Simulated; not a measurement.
# Run report: GaNH$_{6}$, molecular dynamics (part 1 of 5)

The run: molecular dynamics of GaNH$_{6}$. Method and program: RKS PBE/def2-SVP.

It belongs to a series of runs on one base structure; here: dynamics from the highest image of the converged band.

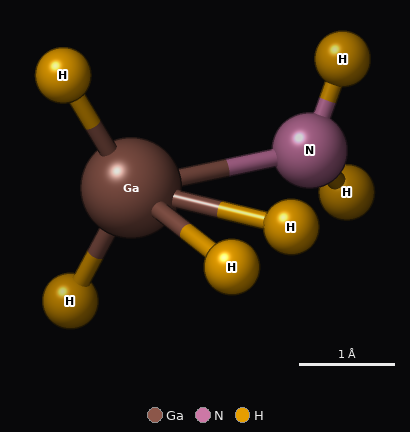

*The starting structure (ball-and-stick view, seen at a tilt). Sticks mark near contacts.*

Bond lengths as drawn: Ga–H 1.57 to 1.90 Å, Ga–N 1.99 Å and H–N 1.03 Å.

Results in brief

```tsv
quantity	value
outcome	finished
mean temperature over the second half	804 K
trajectory	200 steps, 100 fs
ensemble	nve
temperature in the input	100.0 K
time step	0.5 fs
potential energy (last step)	−53946.8593 eV
mean-field energy (last step)	−53946.8593 eV
largest force (length of the vector) (last step)	1.996 eV/Å
hardware	1 thread of Arm Neoverse V2, 24 GiB of memory available, shared host
wall time	4.6 min
peak memory	0.15 GiB
```

Remarks

So short a trajectory is not equilibrated.

Input
```yaml
crystal:
  periodic: [false, false, false]
  atoms:
    - { symbol: Ga, position_ang: [-0.010589, 0.007344, 0.168741] }
    - { symbol: "N", position_ang: [-0.037813, 0.294172, 2.135659] }
    - { symbol: H, position_ang: [-0.84167, -0.043155, 2.677344] }
    - { symbol: H, position_ang: [0.821959, 0.14414, 2.675692] }
    - { symbol: H, position_ang: [1.434856, -0.159457, -0.427013] }
    - { symbol: H, position_ang: [-1.384196, -0.482897, -0.418501] }
    - { symbol: H, position_ang: [-0.221611, 1.878372, 0.391716] }
    - { symbol: H, position_ang: [-0.178239, 1.499981, 1.29166] }
basis:
  gaussian: { orbitals: def2-SVP }
hamiltonian:
  xc: pbe
md:
  timestep: 0.5
  n_steps: 200
  ensemble: nve
  temperature: 100.0
  initial_velocities: maxwell_boltzmann
  seed: 7670
```

Command:
```bash
dft run input.yaml --threads 1 --pin off --max-ram 2048MiB --backend cpu --events-out ev --progress --plain --runs-dir out
```

Log
```
Engine: dft, aarch64-unknown-linux-gnu
Functional definition: PBE
  parameter kappa = 0.804
  parameter beta = 0.06672455060314922
  exchange = pbe_x(kappa = kappa, mu = beta*pi^2/3)
  correlation = pbe_c(beta = beta)
875 factors; their error is unknown
mean field evaluation 1: about -53937.8359 eV, gradient 6.7e1 eV
mean field evaluation 2: about -53896.0458 eV, gradient 1.3e2 eV
mean field evaluation 4: about -53946.1135 eV, gradient 1.2e1 eV
mean field evaluation 8: about -53946.3167 eV, gradient 2.6e-1 eV
mean field evaluation 16: about -53946.2799 eV, gradient 8.2e-5 eV
mean field -53946.27991625 eV, -1982.4892208203 hartree, gradient 1.2e-5 eV, S^2 0.000000; 0 other end points of the search recorded, 0 dependent functions left out
the calculation of the forces begins
reference -53946.27995441 eV, -1982.4892222229 hartree; 22, 22 occupied and 54, 54 virtual orbitals, 875 factors
md step     0: t =     0.00 fs  T =   100.0 K  F+E_penalty+E_count = -53946.27991625 eV  E_kin = 0.077556 eV  conserved = -53946.20236025 eV  (26 SCF iters)
these checks for a lower state are left out or cut short: starts, cluster_reference, orbital_swaps, neighbouring_geometries, increment
875 factors; their error is unknown
mean field -53946.27856925 eV, -1982.4891713189 hartree, gradient 1.0e-5 eV, S^2 0.000000; 0 other end points of the search recorded, 0 dependent functions left out
the calculation of the forces begins
reference -53946.27860744 eV, -1982.4891727226 hartree; 22, 22 occupied and 54, 54 virtual orbitals, 875 factors
md step     1: t =     0.50 fs  T =    98.3 K  F+E_penalty+E_count = -53946.27856925 eV  E_kin = 0.076243 eV  conserved = -53946.20232643 eV  (28 SCF iters)
[... from here on the SCF iterations and repeated set-up lines of each step are left out, up to the last step ...]
md step     2: t =     1.00 fs  T =    93.4 K  F+E_penalty+E_count = -53946.27469409 eV  E_kin = 0.072450 eV  conserved = -53946.20224367 eV  (28 SCF iters)
md step     3: t =     1.50 fs  T =    86.9 K  F+E_penalty+E_count = -53946.26957507 eV  E_kin = 0.067429 eV  conserved = -53946.20214593 eV  (28 SCF iters)
md step     4: t =     2.00 fs  T =    80.8 K  F+E_penalty+E_count = -53946.26474014 eV  E_kin = 0.062670 eV  conserved = -53946.20207052 eV  (28 SCF iters)
md step     5: t =     2.50 fs  T =    76.5 K  F+E_penalty+E_count = -53946.26137306 eV  E_kin = 0.059329 eV  conserved = -53946.20204386 eV  (28 SCF iters)
md step     6: t =     3.00 fs  T =    74.6 K  F+E_penalty+E_count = -53946.25990376 eV  E_kin = 0.057834 eV  conserved = -53946.20206994 eV  (28 SCF iters)
md step     7: t =     3.50 fs  T =    74.5 K  F+E_penalty+E_count = -53946.25994188 eV  E_kin = 0.057811 eV  conserved = -53946.20213061 eV  (28 SCF iters)
md step     8: t =     4.00 fs  T =    75.3 K  F+E_penalty+E_count = -53946.26055661 eV  E_kin = 0.058362 eV  conserved = -53946.20219467 eV  (29 SCF iters)
md step     9: t =     4.50 fs  T =    75.5 K  F+E_penalty+E_count = -53946.26076159 eV  E_kin = 0.058530 eV  conserved = -53946.20223156 eV  (29 SCF iters)
md step    10: t =     5.00 fs  T =    74.5 K  F+E_penalty+E_count = -53946.25999330 eV  E_kin = 0.057770 eV  conserved = -53946.20222328 eV  (29 SCF iters)
md step    11: t =     5.50 fs  T =    72.5 K  F+E_penalty+E_count = -53946.25839362 eV  E_kin = 0.056223 eV  conserved = -53946.20217095 eV  (28 SCF iters)
md step    12: t =     6.00 fs  T =    70.5 K  F+E_penalty+E_count = -53946.25678816 eV  E_kin = 0.054693 eV  conserved = -53946.20209545 eV  (28 SCF iters)
md step    13: t =     6.50 fs  T =    70.1 K  F+E_penalty+E_count = -53946.25635754 eV  E_kin = 0.054328 eV  conserved = -53946.20202949 eV  (28 SCF iters)
md step    14: t =     7.00 fs  T =    72.4 K  F+E_penalty+E_count = -53946.25812315 eV  E_kin = 0.056118 eV  conserved = -53946.20200506 eV  (28 SCF iters)
md step    15: t =     7.50 fs  T =    77.9 K  F+E_penalty+E_count = -53946.26246008 eV  E_kin = 0.060424 eV  conserved = -53946.20203634 eV  (28 SCF iters)
md step    16: t =     8.00 fs  T =    86.1 K  F+E_penalty+E_count = -53946.26887736 eV  E_kin = 0.066765 eV  conserved = -53946.20211222 eV  (28 SCF iters)
md step    17: t =     8.50 fs  T =    95.4 K  F+E_penalty+E_count = -53946.27618917 eV  E_kin = 0.073988 eV  conserved = -53946.20220102 eV  (28 SCF iters)
md step    18: t =     9.00 fs  T =   104.1 K  F+E_penalty+E_count = -53946.28301159 eV  E_kin = 0.080748 eV  conserved = -53946.20226394 eV  (26 SCF iters)
md step    19: t =     9.50 fs  T =   111.0 K  F+E_penalty+E_count = -53946.28836318 eV  E_kin = 0.086090 eV  conserved = -53946.20227308 eV  (27 SCF iters)
md step    20: t =    10.00 fs  T =   115.9 K  F+E_penalty+E_count = -53946.29209908 eV  E_kin = 0.089876 eV  conserved = -53946.20222324 eV  (27 SCF iters)
md step    21: t =    10.50 fs  T =   119.7 K  F+E_penalty+E_count = -53946.29499499 eV  E_kin = 0.092861 eV  conserved = -53946.20213379 eV  (27 SCF iters)
md step    22: t =    11.00 fs  T =   124.3 K  F+E_penalty+E_count = -53946.29844731 eV  E_kin = 0.096406 eV  conserved = -53946.20204107 eV  (27 SCF iters)
md step    23: t =    11.50 fs  T =   131.4 K  F+E_penalty+E_count = -53946.30390976 eV  E_kin = 0.101926 eV  conserved = -53946.20198358 eV  (27 SCF iters)
md step    24: t =    12.00 fs  T =   142.2 K  F+E_penalty+E_count = -53946.31229736 eV  E_kin = 0.110312 eV  conserved = -53946.20198572 eV  (26 SCF iters)
md step    25: t =    12.50 fs  T =   156.7 K  F+E_penalty+E_count = -53946.32361002 eV  E_kin = 0.121563 eV  conserved = -53946.20204700 eV  (27 SCF iters)
md step    26: t =    13.00 fs  T =   173.8 K  F+E_penalty+E_count = -53946.33694106 eV  E_kin = 0.134799 eV  conserved = -53946.20214247 eV  (27 SCF iters)
md step    27: t =    13.50 fs  T =   191.7 K  F+E_penalty+E_count = -53946.35086916 eV  E_kin = 0.148637 eV  conserved = -53946.20223237 eV  (27 SCF iters)
md step    28: t =    14.00 fs  T =   208.6 K  F+E_penalty+E_count = -53946.36407488 eV  E_kin = 0.161797 eV  conserved = -53946.20227790 eV  (27 SCF iters)
md step    29: t =    14.50 fs  T =   223.9 K  F+E_penalty+E_count = -53946.37593497 eV  E_kin = 0.173677 eV  conserved = -53946.20225824 eV  (27 SCF iters)
md step    30: t =    15.00 fs  T =   238.1 K  F+E_penalty+E_count = -53946.38684544 eV  E_kin = 0.184667 eV  conserved = -53946.20217860 eV  (27 SCF iters)
md step    31: t =    15.50 fs  T =   252.8 K  F+E_penalty+E_count = -53946.39811990 eV  E_kin = 0.196047 eV  conserved = -53946.20207302 eV  (27 SCF iters)
md step    32: t =    16.00 fs  T =   270.1 K  F+E_penalty+E_count = -53946.41144719 eV  E_kin = 0.209455 eV  conserved = -53946.20199250 eV  (27 SCF iters)
md step    33: t =    16.50 fs  T =   291.6 K  F+E_penalty+E_count = -53946.42810259 eV  E_kin = 0.226122 eV  conserved = -53946.20198083 eV  (27 SCF iters)
md step    34: t =    17.00 fs  T =   317.5 K  F+E_penalty+E_count = -53946.44827743 eV  E_kin = 0.246227 eV  conserved = -53946.20205067 eV  (27 SCF iters)
md step    35: t =    17.50 fs  T =   346.5 K  F+E_penalty+E_count = -53946.47088954 eV  E_kin = 0.268715 eV  conserved = -53946.20217483 eV  (27 SCF iters)
md step    36: t =    18.00 fs  T =   376.1 K  F+E_penalty+E_count = -53946.49400778 eV  E_kin = 0.291709 eV  conserved = -53946.20229901 eV  (27 SCF iters)
md step    37: t =    18.50 fs  T =   404.0 K  F+E_penalty+E_count = -53946.51569221 eV  E_kin = 0.313322 eV  conserved = -53946.20236973 eV  (27 SCF iters)
md step    38: t =    19.00 fs  T =   428.7 K  F+E_penalty+E_count = -53946.53482942 eV  E_kin = 0.332471 eV  conserved = -53946.20235805 eV  (26 SCF iters)
md step    39: t =    19.50 fs  T =   450.4 K  F+E_penalty+E_count = -53946.55157750 eV  E_kin = 0.349304 eV  conserved = -53946.20227338 eV  (27 SCF iters)
md step    40: t =    20.00 fs  T =   470.7 K  F+E_penalty+E_count = -53946.56723383 eV  E_kin = 0.365078 eV  conserved = -53946.20215597 eV  (27 SCF iters)
md step    41: t =    20.50 fs  T =   492.0 K  F+E_penalty+E_count = -53946.58361336 eV  E_kin = 0.381553 eV  conserved = -53946.20205998 eV  (27 SCF iters)
md step    42: t =    21.00 fs  T =   516.0 K  F+E_penalty+E_count = -53946.60220967 eV  E_kin = 0.400180 eV  conserved = -53946.20203017 eV  (28 SCF iters)
md step    43: t =    21.50 fs  T =   543.4 K  F+E_penalty+E_count = -53946.62349984 eV  E_kin = 0.421417 eV  conserved = -53946.20208271 eV  (28 SCF iters)
md step    44: t =    22.00 fs  T =   573.1 K  F+E_penalty+E_count = -53946.64669712 eV  E_kin = 0.444501 eV  conserved = -53946.20219656 eV  (28 SCF iters)
md step    45: t =    22.50 fs  T =   603.1 K  F+E_penalty+E_count = -53946.67007809 eV  E_kin = 0.467756 eV  conserved = -53946.20232173 eV  (28 SCF iters)
md step    46: t =    23.00 fs  T =   631.0 K  F+E_penalty+E_count = -53946.69175559 eV  E_kin = 0.489354 eV  conserved = -53946.20240144 eV  (28 SCF iters)
md step    47: t =    23.50 fs  T =   655.2 K  F+E_penalty+E_count = -53946.71054831 eV  E_kin = 0.508148 eV  conserved = -53946.20240063 eV  (28 SCF iters)
md step    48: t =    24.00 fs  T =   675.9 K  F+E_penalty+E_count = -53946.72651078 eV  E_kin = 0.524185 eV  conserved = -53946.20232551 eV  (28 SCF iters)
md step    49: t =    24.50 fs  T =   694.5 K  F+E_penalty+E_count = -53946.74082451 eV  E_kin = 0.538602 eV  conserved = -53946.20222217 eV  (28 SCF iters)
md step    50: t =    25.00 fs  T =   713.0 K  F+E_penalty+E_count = -53946.75509147 eV  E_kin = 0.552942 eV  conserved = -53946.20214915 eV  (28 SCF iters)
md step    51: t =    25.50 fs  T =   732.8 K  F+E_penalty+E_count = -53946.77044541 eV  E_kin = 0.568304 eV  conserved = -53946.20214122 eV  (28 SCF iters)
md step    52: t =    26.00 fs  T =   754.1 K  F+E_penalty+E_count = -53946.78700817 eV  E_kin = 0.584813 eV  conserved = -53946.20219490 eV  (28 SCF iters)
md step    53: t =    26.50 fs  T =   775.8 K  F+E_penalty+E_count = -53946.80393903 eV  E_kin = 0.601662 eV  conserved = -53946.20227726 eV  (28 SCF iters)
md step    54: t =    27.00 fs  T =   796.3 K  F+E_penalty+E_count = -53946.81993683 eV  E_kin = 0.617587 eV  conserved = -53946.20234954 eV  (28 SCF iters)
md step    55: t =    27.50 fs  T =   814.2 K  F+E_penalty+E_count = -53946.83384595 eV  E_kin = 0.631460 eV  conserved = -53946.20238547 eV  (28 SCF iters)
md step    56: t =    28.00 fs  T =   828.7 K  F+E_penalty+E_count = -53946.84508211 eV  E_kin = 0.642705 eV  conserved = -53946.20237669 eV  (28 SCF iters)
md step    57: t =    28.50 fs  T =   840.0 K  F+E_penalty+E_count = -53946.85376666 eV  E_kin = 0.651434 eV  conserved = -53946.20233289 eV  (26 SCF iters)
md step    58: t =    29.00 fs  T =   848.8 K  F+E_penalty+E_count = -53946.86057795 eV  E_kin = 0.658302 eV  conserved = -53946.20227547 eV  (28 SCF iters)
md step    59: t =    29.50 fs  T =   856.4 K  F+E_penalty+E_count = -53946.86641283 eV  E_kin = 0.664183 eV  conserved = -53946.20222966 eV  (28 SCF iters)
md step    60: t =    30.00 fs  T =   863.6 K  F+E_penalty+E_count = -53946.87199636 eV  E_kin = 0.669783 eV  conserved = -53946.20221292 eV  (28 SCF iters)
md step    61: t =    30.50 fs  T =   870.8 K  F+E_penalty+E_count = -53946.87761362 eV  E_kin = 0.675387 eV  conserved = -53946.20222657 eV  (28 SCF iters)
md step    62: t =    31.00 fs  T =   877.9 K  F+E_penalty+E_count = -53946.88309079 eV  E_kin = 0.680835 eV  conserved = -53946.20225622 eV  (28 SCF iters)
md step    63: t =    31.50 fs  T =   884.2 K  F+E_penalty+E_count = -53946.88800833 eV  E_kin = 0.685724 eV  conserved = -53946.20228466 eV  (28 SCF iters)
md step    64: t =    32.00 fs  T =   889.2 K  F+E_penalty+E_count = -53946.89194825 eV  E_kin = 0.689640 eV  conserved = -53946.20230816 eV  (27 SCF iters)
md step    65: t =    32.50 fs  T =   892.5 K  F+E_penalty+E_count = -53946.89454779 eV  E_kin = 0.692211 eV  conserved = -53946.20233663 eV  (27 SCF iters)
md step    66: t =    33.00 fs  T =   893.5 K  F+E_penalty+E_count = -53946.89536329 eV  E_kin = 0.692987 eV  conserved = -53946.20237596 eV  (27 SCF iters)
md step    67: t =    33.50 fs  T =   891.5 K  F+E_penalty+E_count = -53946.89381590 eV  E_kin = 0.691409 eV  conserved = -53946.20240684 eV  (27 SCF iters)
md step    68: t =    34.00 fs  T =   885.9 K  F+E_penalty+E_count = -53946.88947221 eV  E_kin = 0.687074 eV  conserved = -53946.20239858 eV  (27 SCF iters)
md step    69: t =    34.50 fs  T =   877.0 K  F+E_penalty+E_count = -53946.88249854 eV  E_kin = 0.680161 eV  conserved = -53946.20233724 eV  (27 SCF iters)
md step    70: t =    35.00 fs  T =   866.0 K  F+E_penalty+E_count = -53946.87386015 eV  E_kin = 0.671616 eV  conserved = -53946.20224463 eV  (27 SCF iters)
md step    71: t =    35.50 fs  T =   854.6 K  F+E_penalty+E_count = -53946.86499018 eV  E_kin = 0.662824 eV  conserved = -53946.20216653 eV  (27 SCF iters)
md step    72: t =    36.00 fs  T =   844.5 K  F+E_penalty+E_count = -53946.85709732 eV  E_kin = 0.654955 eV  conserved = -53946.20214246 eV  (27 SCF iters)
md step    73: t =    36.50 fs  T =   836.0 K  F+E_penalty+E_count = -53946.85056037 eV  E_kin = 0.648378 eV  conserved = -53946.20218189 eV  (27 SCF iters)
md step    74: t =    37.00 fs  T =   828.5 K  F+E_penalty+E_count = -53946.84477603 eV  E_kin = 0.642516 eV  conserved = -53946.20226025 eV  (27 SCF iters)
md step    75: t =    37.50 fs  T =   820.3 K  F+E_penalty+E_count = -53946.83853158 eV  E_kin = 0.636199 eV  conserved = -53946.20233258 eV  (27 SCF iters)
md step    76: t =    38.00 fs  T =   810.2 K  F+E_penalty+E_count = -53946.83070476 eV  E_kin = 0.628351 eV  conserved = -53946.20235366 eV  (27 SCF iters)
md step    77: t =    38.50 fs  T =   797.7 K  F+E_penalty+E_count = -53946.82097283 eV  E_kin = 0.618675 eV  conserved = -53946.20229777 eV  (27 SCF iters)
md step    78: t =    39.00 fs  T =   784.0 K  F+E_penalty+E_count = -53946.81021060 eV  E_kin = 0.608036 eV  conserved = -53946.20217463 eV  (27 SCF iters)
md step    79: t =    39.50 fs  T =   771.4 K  F+E_penalty+E_count = -53946.80033264 eV  E_kin = 0.598300 eV  conserved = -53946.20203293 eV  (27 SCF iters)
md step    80: t =    40.00 fs  T =   762.8 K  F+E_penalty+E_count = -53946.79352871 eV  E_kin = 0.591585 eV  conserved = -53946.20194396 eV  (26 SCF iters)
md step    81: t =    40.50 fs  T =   759.7 K  F+E_penalty+E_count = -53946.79117019 eV  E_kin = 0.589209 eV  conserved = -53946.20196150 eV  (27 SCF iters)
md step    82: t =    41.00 fs  T =   761.9 K  F+E_penalty+E_count = -53946.79299751 eV  E_kin = 0.590915 eV  conserved = -53946.20208277 eV  (27 SCF iters)
md step    83: t =    41.50 fs  T =   767.1 K  F+E_penalty+E_count = -53946.79717455 eV  E_kin = 0.594931 eV  conserved = -53946.20224319 eV  (27 SCF iters)
md step    84: t =    42.00 fs  T =   772.2 K  F+E_penalty+E_count = -53946.80127571 eV  E_kin = 0.598921 eV  conserved = -53946.20235462 eV  (27 SCF iters)
md step    85: t =    42.50 fs  T =   775.3 K  F+E_penalty+E_count = -53946.80362147 eV  E_kin = 0.601261 eV  conserved = -53946.20236052 eV  (27 SCF iters)
md step    86: t =    43.00 fs  T =   776.1 K  F+E_penalty+E_count = -53946.80415475 eV  E_kin = 0.601892 eV  conserved = -53946.20226322 eV  (27 SCF iters)
md step    87: t =    43.50 fs  T =   776.6 K  F+E_penalty+E_count = -53946.80441364 eV  E_kin = 0.602297 eV  conserved = -53946.20211676 eV  (27 SCF iters)
md step    88: t =    44.00 fs  T =   779.7 K  F+E_penalty+E_count = -53946.80669590 eV  E_kin = 0.604699 eV  conserved = -53946.20199659 eV  (27 SCF iters)
md step    89: t =    44.50 fs  T =   787.7 K  F+E_penalty+E_count = -53946.81288126 eV  E_kin = 0.610917 eV  conserved = -53946.20196417 eV  (27 SCF iters)
md step    90: t =    45.00 fs  T =   801.3 K  F+E_penalty+E_count = -53946.82347242 eV  E_kin = 0.621433 eV  conserved = -53946.20203899 eV  (27 SCF iters)
md step    91: t =    45.50 fs  T =   818.9 K  F+E_penalty+E_count = -53946.83729215 eV  E_kin = 0.635103 eV  conserved = -53946.20218889 eV  (27 SCF iters)
md step    92: t =    46.00 fs  T =   837.6 K  F+E_penalty+E_count = -53946.85198864 eV  E_kin = 0.649645 eV  conserved = -53946.20234340 eV  (27 SCF iters)
md step    93: t =    46.50 fs  T =   854.5 K  F+E_penalty+E_count = -53946.86513489 eV  E_kin = 0.662708 eV  conserved = -53946.20242685 eV  (27 SCF iters)
md step    94: t =    47.00 fs  T =   867.8 K  F+E_penalty+E_count = -53946.87539589 eV  E_kin = 0.672997 eV  conserved = -53946.20239901 eV  (27 SCF iters)
md step    95: t =    47.50 fs  T =   877.9 K  F+E_penalty+E_count = -53946.88313760 eV  E_kin = 0.680855 eV  conserved = -53946.20228234 eV  (27 SCF iters)
md step    96: t =    48.00 fs  T =   887.0 K  F+E_penalty+E_count = -53946.89008728 eV  E_kin = 0.687937 eV  conserved = -53946.20215011 eV  (27 SCF iters)
md step    97: t =    48.50 fs  T =   897.6 K  F+E_penalty+E_count = -53946.89821516 eV  E_kin = 0.696133 eV  conserved = -53946.20208253 eV  (26 SCF iters)
md step    98: t =    49.00 fs  T =   910.8 K  F+E_penalty+E_count = -53946.90852515 eV  E_kin = 0.706411 eV  conserved = -53946.20211457 eV  (27 SCF iters)
md step    99: t =    49.50 fs  T =   926.2 K  F+E_penalty+E_count = -53946.92051609 eV  E_kin = 0.718296 eV  conserved = -53946.20222043 eV  (27 SCF iters)
md step   100: t =    50.00 fs  T =   941.5 K  F+E_penalty+E_count = -53946.93255261 eV  E_kin = 0.730211 eV  conserved = -53946.20234148 eV  (26 SCF iters)
md step   101: t =    50.50 fs  T =   954.6 K  F+E_penalty+E_count = -53946.94275753 eV  E_kin = 0.740333 eV  conserved = -53946.20242460 eV  (28 SCF iters)
md step   102: t =    51.00 fs  T =   963.7 K  F+E_penalty+E_count = -53946.94983584 eV  E_kin = 0.747391 eV  conserved = -53946.20244524 eV  (27 SCF iters)
md step   103: t =    51.50 fs  T =   968.4 K  F+E_penalty+E_count = -53946.95346306 eV  E_kin = 0.751054 eV  conserved = -53946.20240946 eV  (27 SCF iters)
md step   104: t =    52.00 fs  T =   969.4 K  F+E_penalty+E_count = -53946.95419967 eV  E_kin = 0.751857 eV  conserved = -53946.20234235 eV  (27 SCF iters)
md step   105: t =    52.50 fs  T =   968.1 K  F+E_penalty+E_count = -53946.95309296 eV  E_kin = 0.750817 eV  conserved = -53946.20227621 eV  (27 SCF iters)
md step   106: t =    53.00 fs  T =   965.7 K  F+E_penalty+E_count = -53946.95116848 eV  E_kin = 0.748930 eV  conserved = -53946.20223801 eV  (28 SCF iters)
md step   107: t =    53.50 fs  T =   962.9 K  F+E_penalty+E_count = -53946.94901054 eV  E_kin = 0.746772 eV  conserved = -53946.20223860 eV  (28 SCF iters)
md step   108: t =    54.00 fs  T =   959.7 K  F+E_penalty+E_count = -53946.94659939 eV  E_kin = 0.744332 eV  conserved = -53946.20226772 eV  (28 SCF iters)
md step   109: t =    54.50 fs  T =   955.7 K  F+E_penalty+E_count = -53946.94347548 eV  E_kin = 0.741175 eV  conserved = -53946.20230067 eV  (27 SCF iters)
md step   110: t =    55.00 fs  T =   950.0 K  F+E_penalty+E_count = -53946.93911434 eV  E_kin = 0.736797 eV  conserved = -53946.20231699 eV  (28 SCF iters)
md step   111: t =    55.50 fs  T =   942.4 K  F+E_penalty+E_count = -53946.93323065 eV  E_kin = 0.730915 eV  conserved = -53946.20231577 eV  (27 SCF iters)
```
